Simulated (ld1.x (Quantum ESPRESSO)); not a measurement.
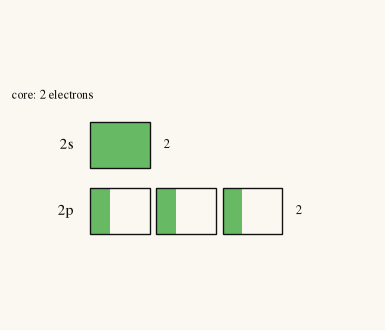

Figure 1. The valence shells of the reference configuration: a box for each of the 2l + 1 orbitals, shaded by the share of the shell that is filled, with the electron count at the right.

C: pseudopotential generation

System: carbon (C, Z = 6), core [He], reference valence 2s2 2p2, valence charge 4.
Method: PAW potential, PBEsol, scalar-relativistic, made with ld1.x (Quantum ESPRESSO) 7.5.

## Input file
```
 &input
   title='C', zed=6., rel=1, dft='PBESOL', iswitch=3,
   config='[He] 2s2 2p2 3d-2',
   nld=3, rlderiv=1.85, eminld=-3.0, emaxld=5.0, deld=0.02
 /
 &inputp
   pseudotype=3, lpaw=.true., tm=.true., lloc=-1, rcloc=1.45,
   nlcc=.true., rcore=0.55,
   which_augfun='BESSEL', rmatch_augfun=0.80,
   file_pseudopw='C.UPF', file_wfcaegen='ae.wfc', file_wfcncgen='nc.wfc', file_beta='beta', file_chi='chi', file_wfcusgen='us.wfc'
 /
5
2S  1  0   2.00   0.00  0.75  0.85  0.0
2S  1  0   0.00  -0.45  0.75  0.85  0.0
2P  2  1   2.00   0.00  1.50  1.70  0.0
2P  2  1   0.00   4.55  1.50  1.70  0.0
3D  3  2  -2.00   0.45  1.20  1.30  0.0
 &test
   configts(1)='2s2 2p2'
 /
```

Run as:
```bash
ld1.x < C.in > C.out
```

## Output
```
     Program LD1 v.7.5

     !!!!!!!!!!!!!!!!!!! WARNING !!!!!!!!!!!!!!!!!!!!!!!
     Message from routine ld1_readin:
     US requires at least two energies per channel 3D
     !!!!!!!!!!!!!!!!!!!!!!!!!!!!!!!!!!!!!!!!!!!!!!!!!!!
     --------------------------- All-electron run ----------------------------

     C
     scalar relativistic calculation

     atomic number is  6.00
     dft =PBESOL   lsd =0 sic =0 latt =0  beta=0.20 tr2=1.0E-14
     Exchange-correlation= PBESOL
                           (   1   4  10   8   0   0   0)
     mesh =1073 r(mesh) = 100.30751 a.u. xmin = -7.00 dx = 0.01250
     1 Ry =  13.60569312 eV, c = 137.03599908

     n l     nl                  e(Ry)          e(Ha)          e(eV)
     1 0     1S 1( 2.00)       -19.9949        -9.9975      -272.0447
     2 0     2S 1( 2.00)        -1.0031        -0.5016       -13.6482
     2 1     2P 1( 2.00)        -0.3847        -0.1923        -5.2335

     final scf error:  2.0E-15 reached in  33 iterations

     Etot =     -75.186894 Ry,     -37.593447 Ha,   -1022.969813 eV

     Ekin =      74.940606 Ry,      37.470303 Ha,    1019.618881 eV
     Encl =    -175.649089 Ry,     -87.824544 Ha,   -2389.827600 eV
     Eh   =      35.311091 Ry,      17.655545 Ha,     480.431861 eV
     Exc  =      -9.789502 Ry,      -4.894751 Ha,    -133.192956 eV

     normalization and overlap integrals

     s(1S/1S) =  1.000000  <r> =   0.2713  <r2> =    0.0998  r(max) =   0.1752
     s(2S/2S) =  1.000000  <r> =   1.5764  <r2> =    3.0088  r(max) =   1.2162
     s(2P/2P) =  1.000000  <r> =   1.7996  <r2> =    4.2490  r(max) =   1.2011

     ------------------------ End of All-electron run ------------------------

     --------------------- Generating PAW atomic setup --------------------

      Generating local potential from pseudized AE potential:
      Matching radius rcloc =   1.4500

      Local pseudo, rcloc= 1.467 Estimated cut-off energy=    11.23 Ry

      Computing core charge for nlcc:

       r > 0.55 : true rho core
       r < 0.55 : rho core = a sin(br)/r    a=   3.42  b=   4.76

      Integrated core pseudo-charge :   0.54
      Wfc-us  2S rcutus= 0.846  Estimated cut-off energy=   166.92 Ry
      Wfc-us  2S rcutus= 0.846  Estimated cut-off energy=    57.33 Ry
      Wfc-us  2P rcutus= 1.704  Estimated cut-off energy=    26.51 Ry
      Wfc-us  2P rcutus= 1.704  Estimated cut-off energy=    57.08 Ry
      Wfc-us  3D rcutus= 1.295  Estimated cut-off energy=    60.92 Ry

     Required augmentation: BESSEL   radius:    0.800000
     Suggested rho cutoff for augmentation: 153.17 Ry

 %%%%%%%%%%%%%%%%%%%%%%%%%%%%%%%%%%%%%%%%%%%%%%%%%%%%%%%%%%%%%%%%%%%%%%%%%%%%%%
     Error in routine new_paw_hamiltonian (1):
     negative rho
 %%%%%%%%%%%%%%%%%%%%%%%%%%%%%%%%%%%%%%%%%%%%%%%%%%%%%%%%%%%%%%%%%%%%%%%%%%%%%%

     stopping ...
```

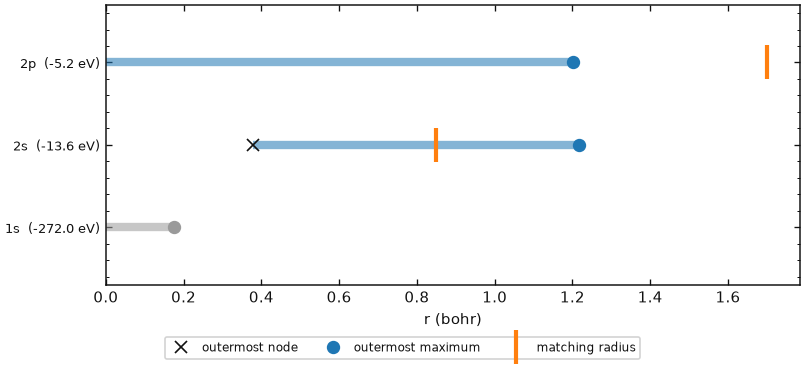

Figure 2. Outer shells of the all-electron reference atom: each bar runs from the outermost node (or the nucleus) to the outermost maximum of u(r); the tick is the radius chosen for the pseudo-wave. Shells without a tick have no pseudo-wave of their own. Levels, nodes and maxima are from ld1.x, scalar-relativistic.

- Radii against the shells: 2s: 0.85 bohr, between node and maximum; 2p: 1.70 bohr, outside the maximum.

## What the run reported

```
quantity                      value
 outcome        ended with an error
hardware  1 CPU thread, shared host
```

## Diagnosis

The generator stopped with the message “new_paw_hamiltonian: negative rho”. In words: the spherical valence density built from the smooth waves and the augmentation charge turned negative at some radius.

Timing: the run behind this lasted 0.17 s of wall time on one thread (processor not recorded).
